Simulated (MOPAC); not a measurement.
## Energy and gradient calculation, with input and output: GeHSCl$_{2}$

- system: GeHSCl$_{2}$, multiplicity 2, SMILES [SH][Ge]([Cl])[Cl]
- method: PM6-D3H4, unrestricted, dispersion D3H4 (MOPAC 23.2.5)

The geometry comes from this level: GFN2-xTB.

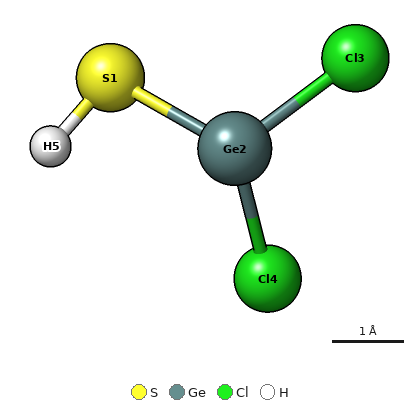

Figure 1. The structure (ball-and-stick view, seen at a tilt; atoms are numbered from 1 in the order of the input). Sticks mark near contacts. Bond lengths as drawn: Cl–Ge 2.17 to 2.19 Å, Ge–S 2.33 Å and H–S 1.33 Å.

The input (input.mop):
```
PM6-D3H4 BONDS UHF 1SCF GRADIENTS DISP AUX(PRECISION=6) T=10M THREADS=1
job Cl2GeHS
[SH][Ge]([Cl])[Cl]
S      0.138880 +1     1.629720 +1    -0.340830 +1
Ge    -0.058860 +1    -0.457040 +1     0.679470 +1
Cl     1.975890 +1    -1.143430 +1     0.962110 +1
Cl    -0.879080 +1    -1.803900 +1    -0.842870 +1
H     -1.176830 +1     1.774650 +1    -0.457890 +1
```

Run on 1 thread of Arm Neoverse N1, 16 GiB of memory available, shared host.

Command:
```bash
mopac input.mop
```

The program's output:
```
MOPAC v23.2.5
PM6-D3H4 CALCULATION RESULTS

 *  PM6-D3H4   - CORRECT DISPERSION AND HYDROGEN BOND TERMS USING THE D3H4 METHOD
 *  UHF        - UNRESTRICTED HARTREE-FOCK CALCULATION
 *  1SCF       - DO 1 SCF AND THEN STOP
 *  THREADS=1  - MULTI-THREADING NOT USED
 *  AUX        - OUTPUT AUXILIARY INFORMATION
 *  GRADIENTS  - ALL GRADIENTS TO BE PRINTED
 *  DISP       - PRINT DISPERSION AND HYDROGEN BOND ENERGIES
 *  BONDS      - FINAL BOND-ORDER MATRIX TO BE PRINTED
PM6-D3H4 BONDS UHF 1SCF GRADIENTS DISP AUX(PRECISION=6) T=10M THREADS=1
 job Cl2GeHS
 [SH][Ge]([Cl])[Cl]
   ATOM   CHEMICAL          X               Y               Z
  NUMBER   SYMBOL      (ANGSTROMS)     (ANGSTROMS)     (ANGSTROMS)

     1       S          0.13888000  *   1.62972000  *  -0.34083000  *
     2      Ge         -0.05886000  *  -0.45704000  *   0.67947000  *
     3      Cl          1.97589000  *  -1.14343000  *   0.96211000  *
     4      Cl         -0.87908000  *  -1.80390000  *  -0.84287000  *
     5       H         -1.17683000  *   1.77465000  *  -0.45789000  *

          CARTESIAN COORDINATES

    NO.       ATOM           X           Y           Z

     1         S          0.1389      1.6297     -0.3408
     2        Ge         -0.0589     -0.4570      0.6795
     3        Cl          1.9759     -1.1434      0.9621
     4        Cl         -0.8791     -1.8039     -0.8429
     5         H         -1.1768      1.7747     -0.4579

           Empirical Formula: H S Ge Cl2  =     5 atoms

      MOLECULAR POINT GROUP   :   C1

          UHF CALCULATION, NO. OF ALPHA ELECTRONS =   13
                           NO. OF BETA  ELECTRONS =   12

 -------------------------------------------------------------------------------
 PM6-D3H4 BONDS UHF 1SCF GRADIENTS DISP AUX(PRECISION=6) T=10M THREADS=1
 job Cl2GeHS
 [SH][Ge]([Cl])[Cl]

     1SCF WAS SPECIFIED, SO BFGS WAS NOT USED
     SCF FIELD WAS ACHIEVED

                              PM6-D3H4 CALCULATION

          FINAL HEAT OF FORMATION =        -44.12838 KCAL/MOL =    -184.63314 KJ/MOL

          TOTAL ENERGY            =     -17962.30454 KCAL/MOL = ELECTRONIC ENERGY + CORE-CORE REPULSION
          ENERGY OF ATOMS         =      17918.40079 KCAL/MOL
                              SUM =        -43.90375 KCAL/MOL
          DISPERSION ENERGY       =         -0.22463 KCAL/MOL
                              SUM =        -44.12838 KCAL/MOL = FINAL HEAT OF FORMATION

          TOTAL ENERGY            =       -778.91925 EV
          ELECTRONIC ENERGY       =      -1826.45833 EV
          CORE-CORE REPULSION     =       1047.53909 EV
          COSMO AREA              =        138.80 SQUARE ANGSTROMS
          COSMO VOLUME            =        134.10 CUBIC ANGSTROMS

          GRADIENT NORM           =         56.91289          =       25.45222 PER ATOM
          IONIZATION POTENTIAL    =          9.099293 EV
          ALPHA SOMO LUMO (EV)    =         -9.099 -1.269
          BETA  SOMO LUMO (EV)    =         -9.938 -3.390
          NO. OF ALPHA ELECTRONS  =         13
          NO. OF BETA  ELECTRONS  =         12
          MOLECULAR WEIGHT        =        176.5639         POINT GROUP:  C1

          MOLECULAR DIMENSIONS (Angstroms)

            Atom       Atom       Distance
            H     5   Cl     3     4.52451
           Cl     4    S     1     3.35588
            S     1   Ge     2     1.02847

          SCF CALCULATIONS        =          1

          WALL-CLOCK TIME         =      0.027 SECONDS
          COMPUTATION TIME        =      0.026 SECONDS

          LARGEST ATOMIC GRADIENTS

          Atom     Label                     Cartesian Gradients           Cartesian Coordinates       |Gradient|
                                           X          Y          Z        X          Y          Z

             2      Ge                 -17.188    -15.254     31.562   -0.05886   -0.45704    0.67947     39.042
             1       S                  -4.984     26.736    -20.488    0.13888    1.62972   -0.34083     34.050
             5       H                  14.907     -7.624      5.240   -1.17683    1.77465   -0.45789     17.544
             4      Cl                  -0.716     -4.341    -12.109   -0.87908   -1.80390   -0.84287     12.883
             3      Cl                   7.981      0.484     -4.205    1.97589   -1.14343    0.96211      9.034

       FINAL  POINT  AND  DERIVATIVES

   PARAMETER     ATOM    TYPE            VALUE        GRADIENT
      1          1  S    CARTESIAN X     0.138880     -4.983684  KCAL/ANGSTROM
      2          1  S    CARTESIAN Y     1.629720     26.735696  KCAL/ANGSTROM
      3          1  S    CARTESIAN Z    -0.340830    -20.488119  KCAL/ANGSTROM
      4          2 Ge    CARTESIAN X    -0.058860    -17.188061  KCAL/ANGSTROM
      5          2 Ge    CARTESIAN Y    -0.457040    -15.254100  KCAL/ANGSTROM
      6          2 Ge    CARTESIAN Z     0.679470     31.562270  KCAL/ANGSTROM
      7          3 Cl    CARTESIAN X     1.975890      7.981009  KCAL/ANGSTROM
      8          3 Cl    CARTESIAN Y    -1.143430      0.484084  KCAL/ANGSTROM
      9          3 Cl    CARTESIAN Z     0.962110     -4.205149  KCAL/ANGSTROM
     10          4 Cl    CARTESIAN X    -0.879080     -0.715839  KCAL/ANGSTROM
     11          4 Cl    CARTESIAN Y    -1.803900     -4.341497  KCAL/ANGSTROM
     12          4 Cl    CARTESIAN Z    -0.842870    -12.108724  KCAL/ANGSTROM
     13          5  H    CARTESIAN X    -1.176830     14.906574  KCAL/ANGSTROM
     14          5  H    CARTESIAN Y     1.774650     -7.624183  KCAL/ANGSTROM
     15          5  H    CARTESIAN Z    -0.457890      5.239720  KCAL/ANGSTROM

   ATOM   CHEMICAL          X               Y               Z
  NUMBER   SYMBOL      (ANGSTROMS)     (ANGSTROMS)     (ANGSTROMS)

     1       S          0.13888000  *   1.62972000  *  -0.34083000  *
     2      Ge         -0.05886000  *  -0.45704000  *   0.67947000  *
     3      Cl          1.97589000  *  -1.14343000  *   0.96211000  *
     4      Cl         -0.87908000  *  -1.80390000  *  -0.84287000  *
     5       H         -1.17683000  *   1.77465000  *  -0.45789000  *

                             CARTESIAN COORDINATES

   1    S        0.138880000     1.629720000    -0.340830000
   2   Ge       -0.058860000    -0.457040000     0.679470000
   3   Cl        1.975890000    -1.143430000     0.962110000
   4   Cl       -0.879080000    -1.803900000    -0.842870000
   5    H       -1.176830000     1.774650000    -0.457890000

           Empirical Formula: H S Ge Cl2  =     5 atoms

      MOLECULAR POINT GROUP   :   C1

          ALPHA EIGENVALUES
 -30.49600 -26.98921 -26.81628 -17.96211 -14.37949 -13.58017 -12.81597 -12.38770
 -11.70696 -11.50375 -11.30183 -10.15117  -9.09929  -1.26875  -1.08343  -0.91151
  -0.13737   1.11834   1.15020   1.21033   1.25379   2.89722  89.38412  89.48456
  89.55382  90.17562  90.26134  90.42013  90.50504  90.57233  91.14061  91.14597

           BETA EIGENVALUES
 -28.98650 -26.52370 -26.32262 -17.56155 -14.14442 -13.34744 -12.41938 -12.16259
 -11.50985 -11.44673 -10.74430  -9.93821  -3.39048  -0.92931  -0.83562  -0.63498
  -0.13270   1.13510   1.15484   1.18821   1.25680   2.94069  89.50417  89.60430
  89.64657  90.29958  90.34947  90.50703  90.60158  90.66994  91.17696  91.18049

              NET ATOMIC CHARGES AND DIPOLE CONTRIBUTIONS

  ATOM NO.   TYPE          CHARGE      No. of ELECS.   s-Pop       p-Pop       d-Pop
    1          S          -0.368133        6.3681     1.93390     4.31272     0.12151
    2         Ge           0.768488        3.2315     1.51717     1.71434
    3         Cl          -0.288696        7.2887     1.99691     5.28865     0.00314
    4         Cl          -0.315958        7.3160     1.99714     5.31577     0.00305
    5          H           0.204299        0.7957     0.79570
 DIPOLE           X         Y         Z       TOTAL
 POINT-CHG.    -3.023     1.496     2.606     4.263
 HYBRID         1.247    -0.243    -1.219     1.761
 SUM           -1.776     1.252     1.387     2.579

          ATOMIC ORBITAL ELECTRON POPULATIONS

     Atom    s        px        py        pz      x^2-y^2     xz        z^2       yz        xy
    1  S   1.93390   1.15424   1.45479   1.70369   0.07393   0.00472   0.02725   0.01163   0.00399
    2 Ge   1.51717   0.58316   0.57614   0.55505
    3 Cl   1.99691   1.45393   1.90612   1.92860   0.00123   0.00040   0.00057   0.00008   0.00087
    4 Cl   1.99714   1.88421   1.76805   1.66351   0.00034   0.00061   0.00034   0.00130   0.00045
    5  H   0.79570

                    (SZ)    =    0.500000
                    (S**2)  =    0.765190

          ATOMIC ORBITAL SPIN POPULATIONS

    Atom   Total    s     px     py     pz   x^2-y^2  xz     z^2    yz     xy
         Atomic
    1  S  0.3613  0.002  0.022  0.133  0.212 -0.002 -0.001 -0.001 -0.004 -0.000
    2 Ge  0.4450  0.238  0.073 -0.056  0.190
    3 Cl  0.0925  0.000  0.081 -0.005  0.016  0.000  0.000  0.000  0.000  0.000
    4 Cl  0.1088  0.000 -0.004  0.006  0.107  0.000  0.000  0.000  0.000  0.000
    5  H -0.0077 -0.008

          BONDING CONTRIBUTION OF EACH ALPHA M.O.

  0.2699  0.0381  0.0232  0.4253  0.7607  0.7157  0.3774  0.1619  0.0464  0.0985
  0.2103  0.0931  0.2597 -0.7747 -0.7847 -0.8713 -0.1451 -0.0123 -0.0198 -0.0227
 -0.0021 -0.8364 -0.0054 -0.0009 -0.0010 -0.0018 -0.0002 -0.0010 -0.0002 -0.0005
 -0.0001 -0.0001

          BONDING CONTRIBUTION OF EACH BETA  M.O.

  0.3057  0.0497  0.0264  0.7039  0.8078  0.7911  0.3541  0.2728  0.1004  0.0916
  0.5981  0.1243 -0.8911 -0.6894 -0.7517 -0.7832 -0.1671 -0.0179 -0.0178 -0.0371
 -0.0020 -0.8595 -0.0035 -0.0020 -0.0004 -0.0012 -0.0001 -0.0012 -0.0002 -0.0005
 -0.0000 -0.0001

            (VALENCIES)   BOND ORDERS

     1  S     (2.076)     5  H 0.969     2 Ge 0.752     4 Cl 0.037     3 Cl 0.032

     2 Ge     (3.039)     3 Cl 0.925     4 Cl 0.879     1  S 0.752

     3 Cl     (1.064)     2 Ge 0.925     4 Cl 0.043     1  S 0.032

     4 Cl     (1.035)     2 Ge 0.879     3 Cl 0.043     1  S 0.037

     5  H     (0.958)     1  S 0.969

 *                    *
 * JOB ENDED NORMALLY *
 *                    *

 TOTAL JOB TIME:             0.04 SECONDS

 == MOPAC DONE ==
```

Results in brief:

```csv
quantity,value
outcome,converged
total energy,−28.624754 hartree
dispersion energy,−0.000358 hartree
heat of formation,−44.13 kcal/mol
basis functions,32
largest force,1.693 eV/Å
⟨S²⟩,0.765
dipole moment,2.58 D
peak memory,0.12 GiB
```

Notes:

MOPAC's energies along a path are heats of formation.
